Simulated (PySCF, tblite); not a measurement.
# CH₂O₂: fragmentation of the cation

What do calculations give for the fragmentation of the cation of CH₂O₂ (`O=CO`)?

Programs: tblite 0.8.0 and PySCF 2.14.0, with routines of our own; each step states its level. All values are computed. Atoms count from 0.

### Step 1. The system as given

5 atoms, charge 0, multiplicity 1; geometry from: start built from the parent or by distance geometry.

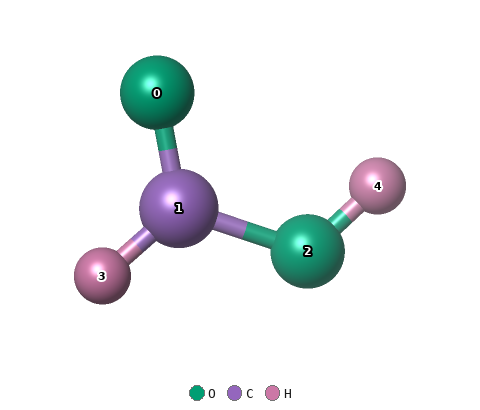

The starting geometry (oxygen teal, carbon purple, hydrogen pink).

### Step 2. Geometry optimisation with GFN2-xTB

The job: settings as JSON, then the geometry in Å.

```
{"job": {"kind": "relax", "xc": "GFN2-xTB", "basis": "xTB"}, "charge": 0, "multiplicity": 1}
O     -0.731200     1.149600     0.013600
C     -0.480700    -0.064600    -0.021800
O      0.889800    -0.496000    -0.007400
H     -1.280400    -0.787400    -0.025300
H      1.619600     0.204100     0.006500
```

Run with:

```
$ OMP_NUM_THREADS=1 python redox_run.py task.json out
```

The driver reads the jobs from task.json and runs them one after another.

The log of the run:

```text
step      E/eV     max force
  0    -306.48883    5.124
  1    -306.68553    5.124
  2    -306.87656    1.524
  3    -306.93623    1.064
  4    -307.01424    0.610
  5    -307.02132    0.298
  6    -307.02395    0.156
  7    -307.02482    0.115
  8    -307.02542    0.066
  9    -307.02563    0.054
 10    -307.02589    0.067
 11    -307.02613    0.062
 12    -307.02625    0.027
 13    -307.02627    0.006
```

Hardware: 1 thread of Intel Xeon 6975P-C, shared host.

Step by step:

```
step  energy from step 0 (eV)  largest force (eV/Å)
   0                   0.0000                5.1244
   1                  -0.1967                5.1236
   2                  -0.3877                1.5236
   3                  -0.4474                1.0643
   4                  -0.5254                0.6097
   5                  -0.5325                0.2978
   6                  -0.5351                0.1558
   7                  -0.5360                0.1153
   8                  -0.5366                0.0661
   9                  -0.5368                0.0540
  10                  -0.5371                0.0670
  11                  -0.5373                0.0617
  12                  -0.5374                0.0275
  13                  -0.5374                0.0058
```

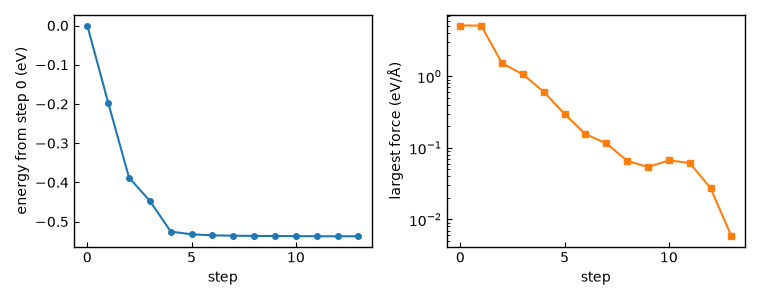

Energy and force, step by step.

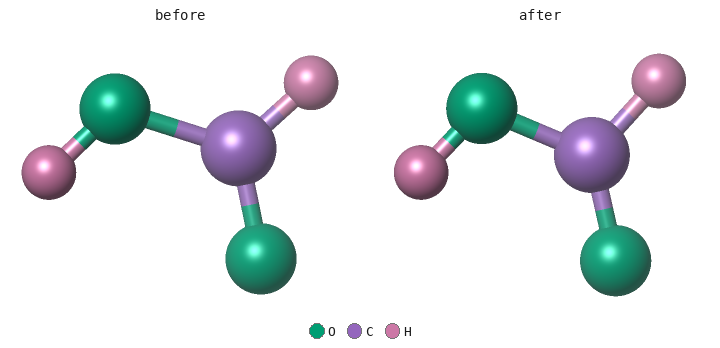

Before and after, at one scale.

Distances of close pairs at the start and the end, largest changes first:

```
 bond  before (Å)  after (Å)  change (Å)
C1–O2       1.437      1.322      -0.115
O0–C1       1.240      1.193      -0.048
O2–H4       1.011      0.973      -0.039
C1–H3       1.078      1.100      +0.023
```

The end geometry stands in the next job.

### Step 3. Harmonic vibrations with GFN2-xTB

The job: settings as JSON, then the geometry in Å.

```
{"job": {"kind": "ir", "xc": "GFN2-xTB", "basis": "xTB"}, "charge": 0, "multiplicity": 1}
O     -0.683868     1.156746     0.010068
C     -0.417409    -0.005635    -0.009484
O      0.802699    -0.514964    -0.011544
H     -1.156776    -0.820506    -0.028620
H      1.472598     0.190064     0.005209
```

The log of the run:

```text
mode    cm-1     km/mol
  1     597.8     59.90
  2     700.3    239.16
  3     967.1      0.18
  4    1123.6    208.98
  5    1206.1     71.20
  6    1350.2     45.74
  7    1810.6    510.34
  8    2865.7     80.07
  9    3411.9     26.73
ZPE 83.938  H(298)-E 94.812  G(298)-E 20.724 kJ/mol  S 248.49 J/(mol K)
```

On 1 thread of Intel Xeon 6975P-C, shared host.

Which atoms move in the most intense modes:

```
cm⁻¹  km/mol                               atoms
 598    59.9  O0 34 %, C1 23 %, H4 22 %, O2 19 %
 700   239.2           H4 71 %, O2 13 %, C1 12 %
1124   209.0                    O2 44 %, H4 32 %
1206    71.2           C1 45 %, H4 36 %, O2 16 %
1350    45.7                             H3 83 %
1811   510.3                    C1 59 %, O0 38 %
2866    80.1                             H3 93 %
3412    26.7                             H4 94 %
```

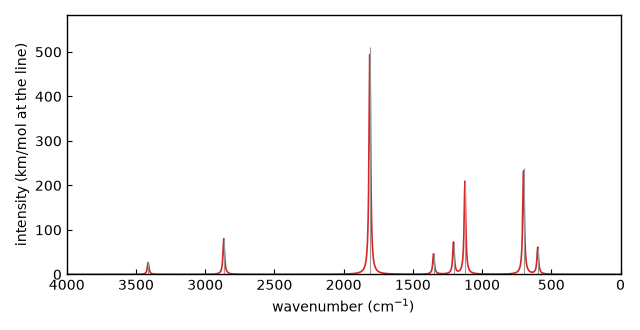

The infrared spectrum from these modes, unscaled. Lines are broadened to a width of 14 cm⁻¹ (Lorentzian).

### Step 4. Optimising the geometry at PBE0-D3(BJ)/def2-SVP

The job: settings as JSON, then the geometry in Å.

```
{"job": {"xc": "PBE0", "basis": "def2-SVP", "d3": "d3bj", "grid": 1, "kind": "geom"}, "charge": 0, "multiplicity": 1}
O     -0.683868     1.156746     0.010068
C     -0.417409    -0.005635    -0.009484
O      0.802699    -0.514964    -0.011544
H     -1.156776    -0.820506    -0.028620
H      1.472598     0.190064     0.005209
```

The log of the run:

```text
step   0  E = -189.41679655  max force = 0.010763
step   1  E = -189.41729794  max force = 0.001440
step   2  E = -189.41730609  max force = 0.000185
optimisation converged
```

Wall time 1.4 s (1 thread of Intel Xeon 6975P-C, shared host).

The steps of the relaxation:

```
step  energy from step 0 (eV)  largest force component (eV/Å)
   0                   0.0000                          0.5535
   1                  -0.0136                          0.0740
   2                  -0.0139                          0.0095
```

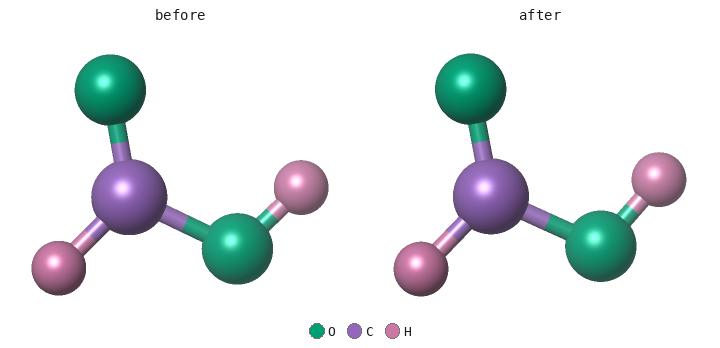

The geometry before (left) and after (right).

Distances of close pairs at the start and the end, largest changes first:

```
 bond  before (Å)  after (Å)  change (Å)
C1–H3       1.100      1.110      +0.010
C1–O2       1.322      1.332      +0.010
O0–C1       1.193      1.196      +0.003
O2–H4       0.973      0.972      -0.001
```

The final coordinates are the input of the step that follows.

```
                         at the end point                   value
  point group (found at 0.08 Å tolerance)                      Cs
rotational constants (GHz, main isotopes)  77.870, 12.220, 10.562
                        dipole moment (D)                    1.50
```

### Step 5. Harmonic vibrations (CH₂O₂): PBE0-D3(BJ)/def2-SVP

The job: settings as JSON, then the geometry in Å.

```
{"job": {"xc": "PBE0", "basis": "def2-SVP", "d3": "d3bj", "grid": 2, "kind": "hessian"}, "charge": 0, "multiplicity": 1}
O     -0.691524     1.141339     0.009501
C     -0.410855    -0.021032    -0.009581
O      0.828073    -0.509771    -0.012286
H     -1.143506    -0.855245    -0.027594
H      1.433291     0.250159     0.004598
```

The log of the run:

```text
coarse grid: 4504 points
cycle   1  E = -189.2375548072  dE =  5.121e-01  |g| = 8.611e-01  |ddm| = 2.297e+00
cycle   2  E = -188.9229001678  dE =  3.147e-01  |g| = 1.541e+00  |ddm| = 1.710e+00
cycle   3  E = -189.3668746372  dE = -4.440e-01  |g| = 2.653e-01  |ddm| = 1.240e+00
cycle   4  E = -189.3796614467  dE = -1.279e-02  |g| = 6.743e-02  |ddm| = 2.150e-01
cycle   5  E = -189.3804809582  dE = -8.195e-04  |g| = 1.157e-02  |ddm| = 4.751e-02
cycle   6  E = -189.3805103255  dE = -2.937e-05  |g| = 2.889e-03  |ddm| = 1.128e-02
cycle   7  E = -189.3805120041  dE = -1.679e-06  |g| = 5.689e-04  |ddm| = 2.598e-03
final grid: 44368 points
cycle   8  E = -189.4172942283  dE = -2.276e-06  |g| = 9.102e-03  |ddm| = 1.401e-02
cycle   9  E = -189.4172628506  dE =  3.138e-05  |g| = 1.581e-02  |ddm| = 1.581e-02
cycle  10  E = -189.4173087905  dE = -4.594e-05  |g| = 1.877e-03  |ddm| = 1.079e-02
cycle  11  E = -189.4173094610  dE = -6.705e-07  |g| = 7.389e-05  |ddm| = 1.247e-03
cycle  12  E = -189.4173094621  dE = -1.093e-09  |g| = 1.673e-05  |ddm| = 7.544e-05
cycle  13  E = -189.4173094622  dE = -6.150e-11  |g| = 5.604e-06  |ddm| = 2.215e-05
converged SCF energy = -189.4173094622

mode    cm-1
  1     644.1
  2     714.2
  3    1067.4
  4    1178.4
  5    1331.1
  6    1412.1
  7    1907.8
  8    3070.6
  9    3783.3
ZPE 90.372  H(298)-E 101.098  G(298)-E 27.178 kJ/mol  S 247.93 J/(mol K)
```

Wall time 9.3 s (1 thread of Intel Xeon 6975P-C, shared host); peak memory 0.66 GiB.

Zero-point energy 90.37 kJ/mol (xTB gave 83.94).

### Step 6. Geometry optimisation with GFN2-xTB

This step treats CH₂O₂+ (doublet), labelled `[O+]=CO` (the label fixes atoms and charge, not where charge and spin sit).

The job: settings as JSON, then the geometry in Å.

```
{"job": {"kind": "relax", "xc": "GFN2-xTB", "basis": "xTB"}, "charge": 1, "multiplicity": 2}
O     -0.675300     1.135200     0.004200
C     -0.421600    -0.012400    -0.032600
O      0.845500    -0.517400    -0.009100
H     -1.146000    -0.840600    -0.048200
H      1.430100     0.246300     0.015900
```

The log of the run:

```text
step      E/eV     max force
  0    -290.32315    4.646
  1    -290.64273    1.532
  2    -290.69151    1.536
  3    -290.76124    0.961
  4    -290.82352    0.875
  5    -290.86009    0.728
  6    -290.89139    0.432
  7    -290.89593    0.181
  8    -290.89746    0.162
  9    -290.89898    0.166
 10    -290.90019    0.128
 11    -290.90065    0.066
 12    -290.90083    0.052
 13    -290.90093    0.035
 14    -290.90098    0.017
 15    -290.90099    0.006
```

Hardware: 1 thread of Intel Xeon 6975P-C, shared host.

The steps of the relaxation:

```
step  energy from step 0 (eV)  largest force (eV/Å)
   0                   0.0000                4.6463
   1                  -0.3196                1.5325
   2                  -0.3684                1.5356
   3                  -0.4381                0.9612
   4                  -0.5004                0.8750
   5                  -0.5369                0.7278
   6                  -0.5682                0.4317
   7                  -0.5728                0.1811
   8                  -0.5743                0.1616
   9                  -0.5758                0.1662
  10                  -0.5770                0.1277
  11                  -0.5775                0.0658
  12                  -0.5777                0.0518
  13                  -0.5778                0.0351
  14                  -0.5778                0.0171
  15                  -0.5778                0.0061
```

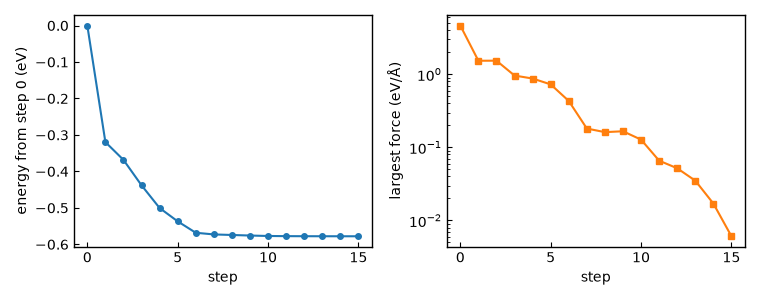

Energy and force, step by step.

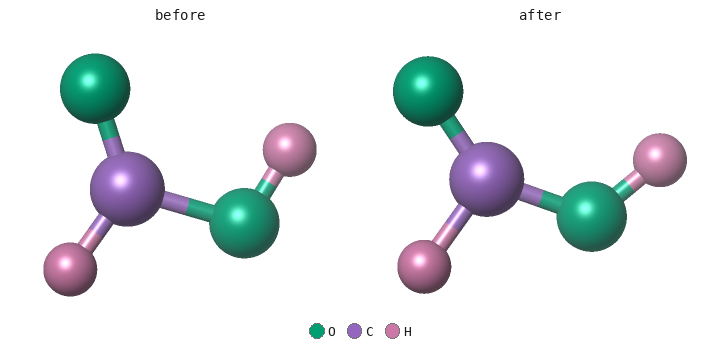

Before and after, at one scale.

Close pairs (by a distance rule), those that changed most:

```
 bond  before (Å)  after (Å)  change (Å)
C1–O2       1.364      1.248      -0.116
C1–H3       1.100      1.199      +0.098
O2–H4       0.962      0.989      +0.027
O0–C1       1.176      1.179      +0.003
```

The next job starts from the end point, and lists it.

### Step 7. Vibrational analysis with GFN2-xTB

The job: settings as JSON, then the geometry in Å.

```
{"job": {"kind": "ir", "xc": "GFN2-xTB", "basis": "xTB"}, "charge": 1, "multiplicity": 2}
O     -0.899830     1.113157    -0.004420
C     -0.340286     0.075913    -0.017791
O      0.790611    -0.451702    -0.011409
H     -1.130266    -0.824878    -0.050994
H      1.612494     0.098664     0.014882
```

The log of the run:

```text
mode    cm-1     km/mol
  1     545.9     97.09
  2     581.5    354.62
  3     797.7     53.86
  4    1023.6    236.33
  5    1034.0     85.38
  6    1255.9     31.51
  7    1881.5    386.04
  8    2016.5    247.25
  9    3122.0    294.27
ZPE 73.322  H(298)-E 84.610  G(298)-E 8.525 kJ/mol  S 255.19 J/(mol K)
```

1 thread of Intel Xeon 6975P-C, shared host.

The strongest bands and the atoms that carry them (share of the mass-weighted mode):

```
cm⁻¹  km/mol                               atoms
 546    97.1  C1 39 %, O0 25 %, H4 24 %, O2 10 %
 582   354.6           H4 63 %, O2 16 %, C1 15 %
 798    53.9                    H3 47 %, C1 40 %
1024   236.3           H3 55 %, H4 27 %, O2 10 %
1034    85.4           H4 40 %, H3 37 %, O2 15 %
1882   386.0           C1 50 %, H3 27 %, O0 16 %
2016   247.2           H3 69 %, C1 20 %, O0 10 %
3122   294.3                             H4 94 %
```

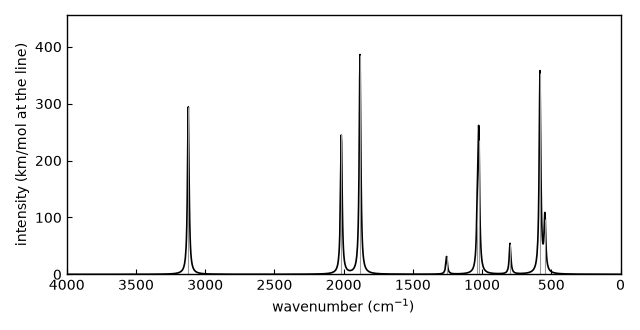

The infrared spectrum from these modes, unscaled. Lines are broadened to a width of 14 cm⁻¹ (Lorentzian).

### Step 8. Geometry optimisation at PBE0-D3(BJ)/def2-SVP

This step treats CH2O2+ (doublet), labelled `[O+]=CO` (the label fixes atoms and charge, not where charge and spin sit).

The job: settings as JSON, then the geometry in Å.

```
{"job": {"xc": "PBE0", "basis": "def2-SVP", "d3": "d3bj", "grid": 1, "kind": "geom"}, "charge": 1, "multiplicity": 2}
O     -0.899830     1.113157    -0.004420
C     -0.340286     0.075913    -0.017791
O      0.790611    -0.451702    -0.011409
H     -1.130266    -0.824878    -0.050994
H      1.612494     0.098664     0.014882
```

The log of the run:

```text
step   0  E = -188.99938196  max force = 0.088891
step   1  E = -189.01114905  max force = 0.016502
step   2  E = -189.01086283  max force = 0.015604
step   3  E = -189.01269313  max force = 0.004828
step   4  E = -189.01276825  max force = 0.001713
step   5  E = -189.01277210  max force = 0.000826
step   6  E = -189.01277294  max force = 0.000197
optimisation converged
```

It took 4.5 s on 1 thread of Intel Xeon 6975P-C, shared host.

The steps of the relaxation: (the energy doesn't fall at every step)

```
step  energy from step 0 (eV)  largest force component (eV/Å)
   0                   0.0000                          4.5710
   1                  -0.3202                          0.8486
   2                  -0.3124                          0.8024
   3                  -0.3622                          0.2483
   4                  -0.3643                          0.0881
   5                  -0.3644                          0.0425
   6                  -0.3644                          0.0101
```

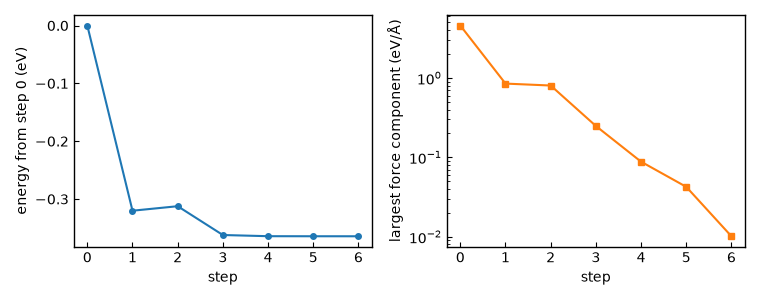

Energy and largest force along the relaxation.

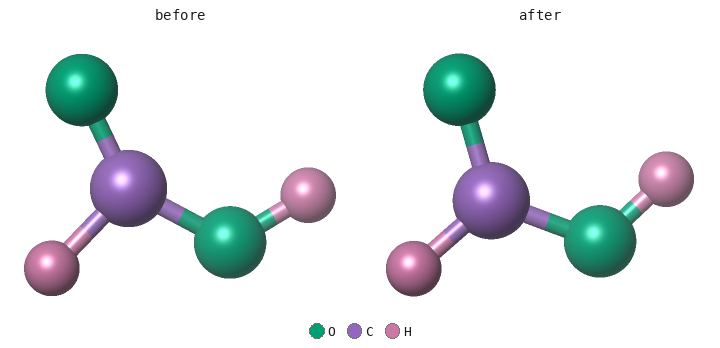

Before and after, at one scale.

Close pairs (by a distance rule), those that changed most:

```
 bond  before (Å)  after (Å)  change (Å)
C1–H3       1.199      1.118      -0.081
O0–C1       1.179      1.247      +0.068
C1–O2       1.248      1.261      +0.013
O2–H4       0.989      0.983      -0.006
```

The end geometry stands in the next job.

```
                         at the end point                   value
  point group (found at 0.08 Å tolerance)                      Cs
rotational constants (GHz, main isotopes)  79.360, 12.195, 10.571
                                     ⟨S²⟩                   0.755
```

### Step 9. Harmonic vibrations (CH2O2+ (doublet), [O+]=CO): PBE0-D3(BJ)/def2-SVP

The job: settings as JSON, then the geometry in Å.

```
{"job": {"xc": "PBE0", "basis": "def2-SVP", "d3": "d3bj", "grid": 2, "kind": "hessian"}, "charge": 1, "multiplicity": 2}
O     -0.774220     1.111718    -0.002526
C     -0.369103    -0.067236    -0.020951
O      0.833166    -0.448687    -0.011669
H     -1.175393    -0.840703    -0.049458
H      1.518110     0.256182     0.014795
```

The log of the run:

```text
coarse grid: 4504 points
cycle   1  E = -188.8674755278  dE =  8.848e-01  |g| = 4.678e-01  |ddm| = 1.649e+00
cycle   2  E = -188.7669623846  dE =  1.005e-01  |g| = 7.350e-01  |ddm| = 7.855e-01
cycle   3  E = -188.9746459250  dE = -2.077e-01  |g| = 3.780e-02  |ddm| = 4.773e-01
cycle   4  E = -188.9758029043  dE = -1.157e-03  |g| = 1.956e-02  |ddm| = 5.280e-02
cycle   5  E = -188.9760324198  dE = -2.295e-04  |g| = 1.435e-02  |ddm| = 3.027e-02
cycle   6  E = -188.9761344987  dE = -1.021e-04  |g| = 6.471e-03  |ddm| = 1.374e-02
cycle   7  E = -188.9761648157  dE = -3.032e-05  |g| = 1.709e-03  |ddm| = 7.792e-03
cycle   8  E = -188.9761707417  dE = -5.926e-06  |g| = 5.799e-04  |ddm| = 4.580e-03
final grid: 44368 points
cycle   9  E = -189.0127777639  dE = -5.770e-06  |g| = 5.216e-03  |ddm| = 9.226e-03
cycle  10  E = -189.0127653095  dE =  1.245e-05  |g| = 7.755e-03  |ddm| = 8.059e-03
cycle  11  E = -189.0127882720  dE = -2.296e-05  |g| = 1.910e-04  |ddm| = 4.854e-03
cycle  12  E = -189.0127883031  dE = -3.113e-08  |g| = 2.345e-04  |ddm| = 3.655e-04
cycle  13  E = -189.0127883361  dE = -3.301e-08  |g| = 5.574e-05  |ddm| = 2.368e-04
cycle  14  E = -189.0127883424  dE = -6.227e-09  |g| = 1.436e-05  |ddm| = 1.630e-04
cycle  15  E = -189.0127883428  dE = -4.247e-10  |g| = 4.333e-06  |ddm| = 4.676e-05
cycle  16  E = -189.0127883428  dE = -4.411e-11  |g| = 2.365e-06  |ddm| = 1.125e-05
converged SCF energy = -189.0127883428

mode    cm-1
  1     488.8
  2     728.6
  3    1005.4
  4    1148.1
  5    1219.4
  6    1385.8
  7    1657.6
  8    3007.5
  9    3645.3
ZPE 85.453  H(298)-E 96.464  G(298)-E 20.425 kJ/mol  S 255.03 J/(mol K)
```

Run time: 18 s. Hardware: 1 thread of Intel Xeon 6975P-C, shared host; peak memory 0.74 GiB.

Zero-point energy 85.45 kJ/mol (xTB gave 73.32).

### Step 10. Single point (CH₂O₂): wB97X-D3(BJ)/def2-TZVP

Geometry: PBE0-D3(BJ)/def2-SVP.

The job: settings as JSON, then the geometry in Å.

```
{"job": {"kind": "sp", "xc": "wB97X", "basis": "def2-TZVP", "d3": "d3bj", "grid": 2}, "charge": 0, "multiplicity": 1}
O     -0.691524     1.141339     0.009501
C     -0.410855    -0.021032    -0.009581
O      0.828073    -0.509771    -0.012286
H     -1.143506    -0.855245    -0.027594
H      1.433291     0.250159     0.004598
```

The log of the run:

```text
coarse grid: 4504 points
cycle   1  E = -189.7252035444  dE =  5.357e-01  |g| = 9.051e-01  |ddm| = 1.671e+00
cycle   2  E = -189.6593012783  dE =  6.590e-02  |g| = 1.162e+00  |ddm| = 9.553e-01
cycle   3  E = -189.8791519221  dE = -2.199e-01  |g| = 1.180e-01  |ddm| = 5.401e-01
cycle   4  E = -189.8810846613  dE = -1.933e-03  |g| = 5.425e-02  |ddm| = 6.901e-02
cycle   5  E = -189.8815860926  dE = -5.014e-04  |g| = 7.391e-03  |ddm| = 2.839e-02
cycle   6  E = -189.8816049597  dE = -1.887e-05  |g| = 1.782e-03  |ddm| = 8.511e-03
cycle   7  E = -189.8816070218  dE = -2.062e-06  |g| = 4.460e-04  |ddm| = 3.422e-03
final grid: 44368 points
cycle   8  E = -189.8831369431  dE = -2.207e-05  |g| = 4.612e-03  |ddm| = 1.777e-02
cycle   9  E = -189.8831359982  dE =  9.450e-07  |g| = 5.165e-03  |ddm| = 3.737e-03
cycle  10  E = -189.8831400961  dE = -4.098e-06  |g| = 4.839e-04  |ddm| = 2.259e-03
cycle  11  E = -189.8831401291  dE = -3.297e-08  |g| = 2.979e-04  |ddm| = 3.159e-04
cycle  12  E = -189.8831401447  dE = -1.560e-08  |g| = 3.093e-05  |ddm| = 1.623e-04
cycle  13  E = -189.8831401453  dE = -6.266e-10  |g| = 1.196e-05  |ddm| = 5.638e-05
converged SCF energy = -189.8831401453
```

Run time: 1.1 s. Hardware: 1 thread of Intel Xeon 6975P-C, shared host.

### Step 11. Single point (CH₂O₂+ (doublet)): wB97X-D3(BJ)/def2-TZVP

Geometry: PBE0-D3(BJ)/def2-SVP, that of another charge or spin state.

The job: settings as JSON, then the geometry in Å.

```
{"job": {"kind": "sp", "xc": "wB97X", "basis": "def2-TZVP", "d3": "d3bj", "grid": 2}, "charge": 1, "multiplicity": 2}
O     -0.691524     1.141339     0.009501
C     -0.410855    -0.021032    -0.009581
O      0.828073    -0.509771    -0.012286
H     -1.143506    -0.855245    -0.027594
H      1.433291     0.250159     0.004598
```

The log of the run:

```text
final grid: 44368 points
cycle   1  E = -189.3782019475  dE = -3.714e-03  |g| = 5.012e-01  |ddm| = 4.463e-01
cycle   2  E = -189.3224475749  dE =  5.575e-02  |g| = 6.275e-01  |ddm| = 4.440e-01
cycle   3  E = -189.4596988284  dE = -1.373e-01  |g| = 5.316e-02  |ddm| = 2.678e-01
cycle   4  E = -189.4609681074  dE = -1.269e-03  |g| = 2.238e-02  |ddm| = 3.178e-02
cycle   5  E = -189.4613408559  dE = -3.727e-04  |g| = 1.083e-02  |ddm| = 1.789e-02
cycle   6  E = -189.4614683664  dE = -1.275e-04  |g| = 3.937e-03  |ddm| = 9.359e-03
cycle   7  E = -189.4615162302  dE = -4.786e-05  |g| = 9.194e-04  |ddm| = 9.628e-03
cycle   8  E = -189.4615181655  dE = -1.935e-06  |g| = 3.323e-04  |ddm| = 1.894e-03
cycle   9  E = -189.4615184227  dE = -2.572e-07  |g| = 1.249e-04  |ddm| = 6.787e-04
cycle  10  E = -189.4615184796  dE = -5.698e-08  |g| = 5.555e-05  |ddm| = 3.270e-04
cycle  11  E = -189.4615184907  dE = -1.108e-08  |g| = 2.363e-05  |ddm| = 1.418e-04
cycle  12  E = -189.4615184924  dE = -1.703e-09  |g| = 1.166e-05  |ddm| = 5.816e-05
converged SCF energy = -189.4615184924
```

Wall time 2.4 s (1 thread of Intel Xeon 6975P-C, shared host).

[end of part 1 of 4]
